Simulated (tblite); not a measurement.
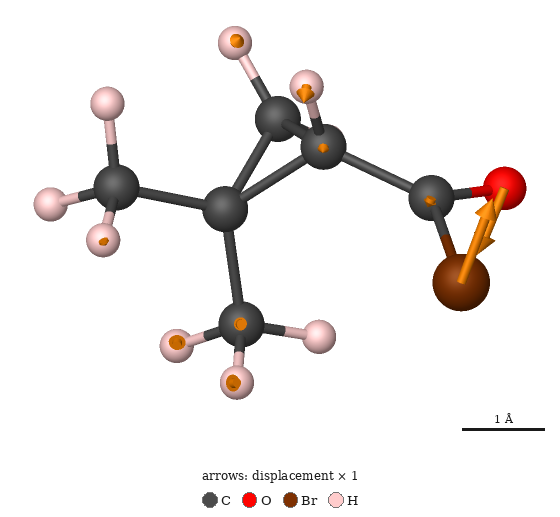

A relaxation of C6H9BrO. The starting structure is drawn; orange arrows show the displacements, at their true length. The two geometries are superimposed by the best rigid fit.

Style: ball-and-stick. Shown face on.

Level of theory: tblite, GFN2-xTB geometry optimisation, gas phase. 

> What did the optimiser do to the structure, and how much energy did it gain?

The largest move after the best rigid fit is that of the Br atom, 1.12 Å. Largest moves by element: Br 1.12 Å, O 0.88 Å, H 0.25 Å, C 0.13 Å. Some distances before and after: Br–C 1.915 → 1.995 Å, C–O 1.220 → 1.184 Å, C–C 1.509 → 1.483 Å, C–H 1.105 → 1.080 Å. Bond angles that change, for instance: C–C–Br 119.1° → 111.0°, C–C–O 123.3° → 131.1°, C–C–C 121.5° → 118.2°. Among other motions, torsion angles change about C–C by about 50°. After 99 geometry steps the energy has fallen by 7.11 kcal/mol.
